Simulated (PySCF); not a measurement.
Geometry relaxation of NH3

The run: geometry relaxation of NH3. Method and program: RKS PBE0-D4/def2-TZVP, density fitting (PySCF 2.14.0).

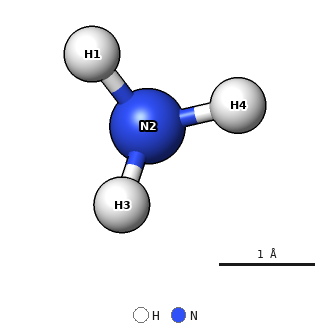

*The starting structure (ball-and-stick view, seen on its broad side; atoms are numbered from 1 in the order of the input).*

Bond lengths as drawn: H–N 1.01 Å.

Key numbers:

- outcome: converged
- total energy: −1537.8094 eV
- largest force (length of the vector) at the end: 0.004 eV/Å
- hardware: 4 threads of Intel Xeon @ 2.50GHz, 180 GiB of memory available, shared host
- wall time: 5.8 s (CPU time 15 s)
- peak memory: 0.51 GiB

Input file:
```python
import json, numpy as np
from pyscf import gto, scf, dft, mp, cc
EV, BOHR = 27.211386245988, 0.529177210903
mol = gto.M(atom="""
H 1.719191 -0.306734 -1.889339
N 1.430779 0.590730 -1.519077
H 0.698935 0.939704 -2.126000
H 2.219083 1.219944 -1.610120
""", basis="def2-tzvp", charge=0, spin=0, max_memory=8670, verbose=0)
def mean_field(mol, dm=None):
    mf = dft.RKS(mol, xc="pbe0").density_fit()
    mf.conv_tol = 1e-9; mf.grids.level = 4
    mf.kernel(dm0=dm)
    if not mf.converged: mf = mf.newton().run(mf.mo_coeff, mf.mo_occ)
    assert mf.converged
    return mf
def d4(mol):
    from pyscf.dispersion.dftd4 import DFTD4Dispersion
    real = gto.M(atom=[(mol.atom_pure_symbol(i), mol.atom_coord(i)) for i in range(4)], unit='B', charge=mol.charge, spin=None, basis='def2-svp', verbose=0)
    r = DFTD4Dispersion(real, xc="pbe0", atm=True).get_dispersion(grad=True); return r["energy"], r["gradient"]
def energy_and_gradient(mol, dm=None):
    mf = mean_field(mol, dm); e, g = d4(mol)
    return mf, (mf.e_tot + e) * EV, (mf.nuc_grad_method().kernel()[:4] + g) * EV / BOHR
out = {}
# rational-function steps on a BFGS-updated Hessian; the first Hessian (eV/A^2) comes from GFN2-xTB
H = np.load("h0.npy"); x = mol.atom_coords(unit="A").ravel(); dm = old = None; trust = 0.2; steps = []
for it in range(90):
    mol.set_geom_(x.reshape(-1, 3), unit="A"); mf, e, g = energy_and_gradient(mol, dm); g = g.ravel(); dm = mf.make_rdm1()
    print(f"relax step {it + 1}: E = {e:.6f} eV, largest force component {abs(g).max():.4f} eV/A", flush=True); steps.append([e, x.reshape(-1, 3).tolist(), (-g).reshape(-1, 3).tolist()])
    if abs(g).max() < 0.008: out['converged'] = True; break
    if old is not None:
        s, z = x - old[0], g - old[1]
        if s @ z > 1e-8: H = H + np.outer(z, z) / (s @ z) - np.outer(H @ s, H @ s) / (s @ H @ s)
        trust = max(0.03, trust / 2) if e > old[2] + 1e-4 else min(0.35, trust * 1.3)
    w, V = np.linalg.eigh(H); w = np.maximum(abs(w), 0.08); f = V.T @ g; M = np.diag(np.append(w, 0.0)); M[-1, :-1] = M[:-1, -1] = f
    dx = V @ (-f / (w - np.linalg.eigvalsh(M)[0])); big = np.linalg.norm(dx.reshape(-1, 3), axis=1).max(); dx *= min(1, trust / big)
    old = (x, g, e); x = x + dx
out.update(energy=e, forces=steps[-1][2], positions=steps[-1][1], steps=steps)
out['s2'] = mf.spin_square()[0]; out['nelec'] = mol.nelec
print(f"Total energy {out['energy']:.6f} eV, <S^2> {out['s2']:.4f}")
json.dump(out, open("out.json", "w"), default=float)
```

Run as:
```bash
OMP_NUM_THREADS=4 python run.py
```

What the program printed:
```
relax step 1: E = -1537.809331 eV, largest force component 0.0140 eV/A
relax step 2: E = -1537.809356 eV, largest force component 0.0030 eV/A
Total energy -1537.809356 eV, <S^2> 0.0000
```

Trajectory as extended XYZ (Å, eV, eV/Å), 2 frames, from step=1 to step=2:
```
4
Properties=species:S:1:pos:R:3:forces:R:3 step=1 energy=-1537.80933
H     1.7192   -0.3067   -1.8893    0.0105   0.0140   0.0066
N     1.4308    0.5907   -1.5191   -0.0138  -0.0053  -0.0090
H     0.6989    0.9397   -2.1260    0.0096   0.0048   0.0085
H     2.2191    1.2199   -1.6101   -0.0064  -0.0135  -0.0062
4
Properties=species:S:1:pos:R:3:forces:R:3 step=2 energy=-1537.80936
H     1.7202   -0.3062   -1.8890   -0.0009  -0.0003  -0.0012
N     1.4301    0.5906   -1.5190    0.0022   0.0008   0.0030
H     0.6990    0.9404   -2.1259   -0.0004  -0.0004  -0.0016
H     2.2187    1.2190   -1.6106   -0.0009  -0.0001  -0.0002
```
